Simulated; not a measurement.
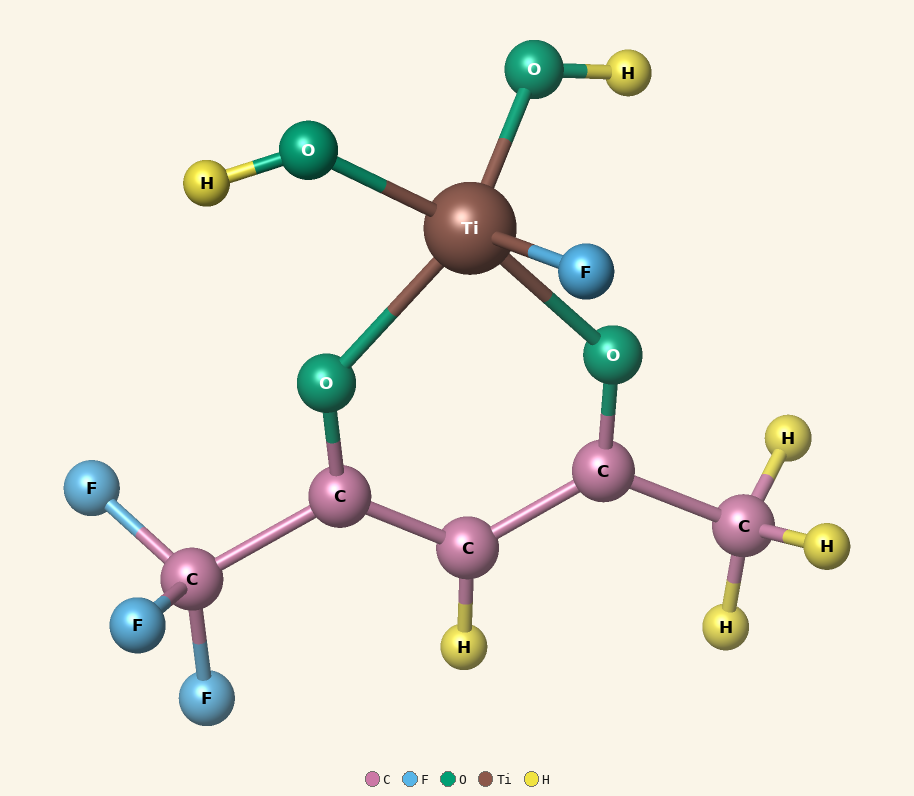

The structure as it stands in the input.

The calculation was set up as follows.

```yaml
crystal:
  periodic: [false, false, false]
  atoms:
    - {symbol: C, position_ang: [-1.833836, -1.264612, 1.911332]}
    - {symbol: C, position_ang: [-0.864784, -0.624113, 0.973921]}
    - {symbol: C, position_ang: [-1.253020, 0.484649, 0.193903]}
    - {symbol: C, position_ang: [-0.350773, 1.065629, -0.660030]}
    - {symbol: C, position_ang: [-0.773952, 2.262548, -1.517346]}
    - {symbol: F, position_ang: [-2.044298, 2.610856, -1.312208]}
    - {symbol: F, position_ang: [-0.630691, 1.973222, -2.809979]}
    - {symbol: F, position_ang: [-0.008832, 3.317668, -1.241990]}
    - {symbol: O, position_ang: [0.857070, 0.730558, -0.848870]}
    - {symbol: Ti, position_ang: [2.053144, -0.697731, -0.077183]}
    - {symbol: O, position_ang: [2.046363, -2.418207, -0.593769]}
    - {symbol: O, position_ang: [3.272691, -0.037616, -1.199157]}
    - {symbol: F, position_ang: [2.796326, -0.454340, 1.505543]}
    - {symbol: O, position_ang: [0.287599, -1.115074, 0.917902]}
    - {symbol: H, position_ang: [-2.804695, -0.772972, 1.904712]}
    - {symbol: H, position_ang: [-1.954244, -2.315571, 1.637819]}
    - {symbol: H, position_ang: [-1.416259, -1.241980, 2.920621]}
    - {symbol: H, position_ang: [-2.255832, 0.874137, 0.265991]}
    - {symbol: H, position_ang: [1.543822, -3.072133, -0.100413]}
    - {symbol: H, position_ang: [3.242500, 0.704578, -1.804698]}
basis:
  gaussian: {orbitals: "6-31G*"}
hamiltonian: {xc: {name: BLYP}}
md: {timestep: 1 fs, n_steps: 30, ensemble: nvt_langevin, temperature: 300, initial_velocities: maxwell_boltzmann, friction: 0.01, seed: 996}
```

Command:

```sh
dft run in.yaml --threads 11 --pin off --events-out ev --progress --plain --max-ram 110592MiB --backend cuda --devices 0, --max-vram 75GiB
```

What the program printed (its end):

```
mean field -47454.64696164 eV, -1743.9261099254 hartree, gradient 1.6e-5 eV, S^2 0.000000; 1 other end points of the search recorded, 0 dependent functions left out
the calculation of the forces begins
reference -47454.64744880 eV, -1743.9261278282 hartree; 63, 63 occupied and 180, 180 virtual orbitals, 2537 factors
md step    30: t =    30.00 fs  T =   220.4 K  F+E_penalty+E_count = -47454.64696164 eV  E_kin = 0.569671 eV  (53 SCF iters)
Total energy: -47454.64744880 eV, -1743.9261278282 hartree
Atom 0 at    -1.896819    -1.358540     1.898847 Å, force     1.091672     3.259462     1.500267 eV/Å
Atom 1 at    -0.909392    -0.657247     0.975913 Å, force     1.580256     0.106751    -0.364994 eV/Å
Atom 2 at    -1.271586     0.419376     0.122120 Å, force    -0.456810     0.887890     0.237529 eV/Å
Atom 3 at    -0.349545     1.090047    -0.680780 Å, force     1.850413    -1.179690     0.706434 eV/Å
Atom 4 at    -0.742886     2.279926    -1.510723 Å, force     0.514972     1.050906     0.064751 eV/Å
Atom 5 at    -2.036558     2.626547    -1.361399 Å, force    -0.615664    -0.147836    -0.317915 eV/Å
Atom 6 at    -0.479329     1.890231    -2.792645 Å, force    -0.267255     0.793340    -0.283292 eV/Å
Atom 7 at    -0.036412     3.452340    -1.198542 Å, force    -0.106311    -1.244742    -0.444814 eV/Å
Atom 8 at     0.927522     0.757419    -0.883349 Å, force    -1.484030     0.321986     0.394217 eV/Å
Atom 9 at     2.133497    -0.686341    -0.046274 Å, force    -0.807639    -1.009885    -0.859571 eV/Å
Atom 10 at     2.103894    -2.513363    -0.509405 Å, force     0.581129     1.601932    -0.246874 eV/Å
Atom 11 at     3.278996    -0.000959    -1.307347 Å, force    -0.240972    -0.042224     0.382969 eV/Å
Atom 12 at     2.700942    -0.317952     1.575989 Å, force     0.638881     0.136489     0.237313 eV/Å
Atom 13 at     0.322448    -1.067497     0.972196 Å, force    -1.019344    -0.329557     0.176409 eV/Å
Atom 14 at    -2.833906    -0.742453     1.991147 Å, force     0.592268    -0.625957     0.156373 eV/Å
Atom 15 at    -2.075595    -2.258863     1.439594 Å, force    -0.851968    -2.824126    -0.950761 eV/Å
Atom 16 at    -1.354979    -1.510230     2.885851 Å, force    -0.812466     0.022689    -0.765749 eV/Å
Atom 17 at    -2.249395     0.893246     0.257323 Å, force    -0.000293    -0.250208    -0.230488 eV/Å
Atom 18 at     1.622263    -3.146132     0.038041 Å, force    -0.379371    -0.333185     0.506254 eV/Å
Atom 19 at     2.899599     0.744513    -1.831836 Å, force     0.192532    -0.194035     0.101942 eV/Å
Dipole moment:    -1.062696    -0.167388     0.365052 e Å
```

The calculation finished and met its thresholds.

Cost: the calculation behind this (20 atoms in its input) took 27 s of wall time on one NVIDIA H100 GPU, with 11 threads of AMD EPYC 7R13. The host was shared with other jobs. The program was a development build.
